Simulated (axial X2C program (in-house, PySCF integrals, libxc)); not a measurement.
**Relativistic diatomic calculation for NaBe**

- system: NaBe. The reference is closed-shell NaBe⁻; the roots are the vertical energies to take an electron from it, which leaves states of NaBe. The distance is the PBE0 minimum at charge −1.
- method: EOM-IP-CCSD, two-component X2C with atomic mean-field Coulomb and Gaunt terms, Na dyall-acv3z, Be dyall-acv3z (cores contracted) (axial X2C program (in-house, PySCF integrals, libxc))

The input:
```
{"zs": [11, 4], "q": 0, "bas": ["dyall-acv3z", "dyall-acv3z"], "r0": 2.57, "eom": "ip", "rq": -1, "thr": -2.0, "nmax": 95, "grid": [1, 0.96, 1.045, 0.92, 1.09, 1.15]}
```

The line is the task of a batch: nuclear charges, charge, bases, a first guess of the distance and further settings. This report covers the levels named above. The log is that of the reference distance 3.255 Å.

Hardware: 1 thread of Intel Xeon @ 2.90GHz (Ice Lake), 16 GiB of memory available, shared host.

The run was one of a batch that the task file lists, launched with:
```bash
python <driver script> task.json out
```

Output:
```
two-component X2C + atomic mean field  HF
basis functions 151  fitting functions 666  grid points 4367
iter        total energy     max residual
   1       -176.612453411     8.41e-02
   2       -176.620546713     4.87e-03
   3       -176.621088366     3.51e-03
   4       -176.621231320     2.27e-03
   5       -176.621282018     4.14e-04
   6       -176.621295424     3.90e-04
   7       -176.621301177     3.08e-04
   8       -176.621303267     1.01e-04
   9       -176.621303914     5.71e-05
  10       -176.621304046     3.66e-05
  11       -176.621304077     1.27e-05
  12       -176.621304088     7.10e-06
  13       -176.621304093     6.68e-06
  14       -176.621304094     1.77e-06
converged
one-electron -263.68242909  Coulomb 96.69840408  exact exchange -16.77515734  xc functional 0.00000000  nuclear repulsion 7.15324033  atomic mean-field constant -0.01536208
correlated 12  virtual 248  natural virtual 94  E(MP2) -0.329368106  MP2 remainder -0.023779908
iter   CCSD correlation   residual
   1     -0.320427367   2.02e-01
   2     -0.331403676   1.02e-01
   3     -0.332681102   4.10e-02
   4     -0.333041600   1.95e-02
   5     -0.333285053   7.80e-03
   6     -0.333167611   3.74e-03
   7     -0.333169672   1.84e-03
   8     -0.333186028   6.77e-04
   9     -0.333181792   2.60e-04
  10     -0.333183623   8.03e-05
  11     -0.333183076   3.35e-05
  12     -0.333183462   1.59e-05
  13     -0.333183630   6.40e-06
  14     -0.333183653   2.80e-06
  15     -0.333183670   1.14e-06
(T) -0.006529919788618243  T1 0.0495  D1 0.1189  max T2 0.140
EOM-IP-CCSD roots
2*Omega      energy/Eh   energy/eV  one-particle weight
    1       0.02429000      0.6610      0.922
    1       0.09612003      2.6156      0.073
    1       0.09993837      2.7195      0.000
    1       0.13560451      3.6900      0.000
    3       0.09998044      2.7206      0.000
    3       0.13561799      3.6904      0.000
    3       0.15357775      4.1791      0.000
    5       0.15358192      4.1792      0.000
```

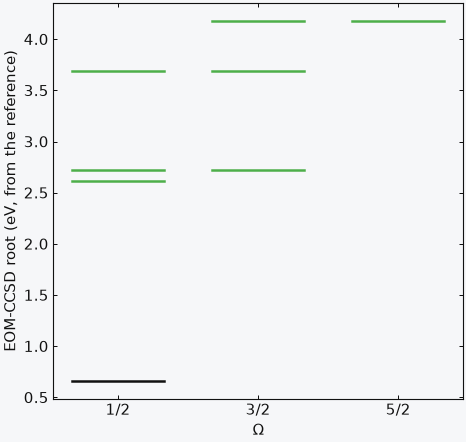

Figure 1. EOM-CCSD roots by Ω at 3.25 Å; roots whose one-particle weight is under 0.8 have the second colour. The lowest has Ω = 1/2 and lies at 0.661 eV, with one-particle weight 0.92. 7 of the 8 roots are less well described at this level.

Summary:

- outcome: converged
- HF energy of the reference NaBe⁻: −176.62130 hartree
- MP2 energy of the reference NaBe⁻: −176.95067 hartree
- CCSD energy of the reference NaBe⁻ (with the MP2 share of the virtual spinors left out of the coupled-cluster step): −176.97827 hartree
- CCSD(T) energy of the reference NaBe⁻: −176.98480 hartree
- T1 diagnostic (spinor form; for a closed shell √2 times the usual value): 0.050
- wall time: 8.8 s
- peak memory: 0.74 GiB
